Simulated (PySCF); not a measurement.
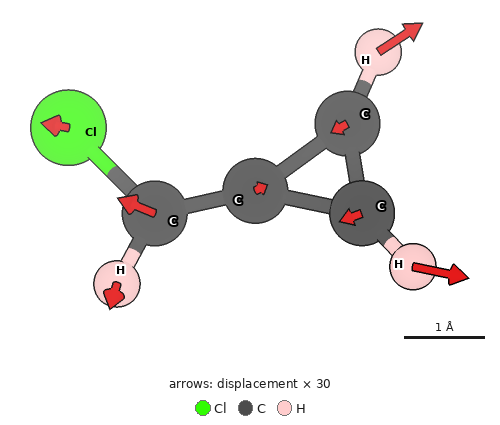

A relaxation of C₄H₃Cl. The starting structure is drawn; red arrows show the displacements, magnified 30 times. The two geometries are superimposed by the best rigid fit.

A ball-and-stick model, seen at a tilt.

The start comes from GFN2-xTB.

Theory: PBE0-D3(BJ)/def2-SVP geometry optimisation, gas phase (PySCF). 

Q: Atoms of which element are displaced furthest, and by how much?

A: Hydrogen: up to 0.026 Å, against 0.019 Å for carbon.

Q: What did the optimiser do to the structure, and how much energy did it gain?

A: Over 4 geometry steps the energy falls by 4.82 kJ/mol. Largest force component: 2 eV/Å at the start, 0.012 eV/Å at the end. An H atom moves most after the best rigid fit: 0.026 Å. By element the largest moves are H 0.026 Å, C 0.019 Å, Cl 0.013 Å. Among the contacts that change: C–H 1.062 → 1.088 Å, C–C 1.307 → 1.328 Å, C–C 1.450 → 1.438 Å, C–Cl 1.747 → 1.741 Å. The run took of the order of 8 core-seconds on a shared host.
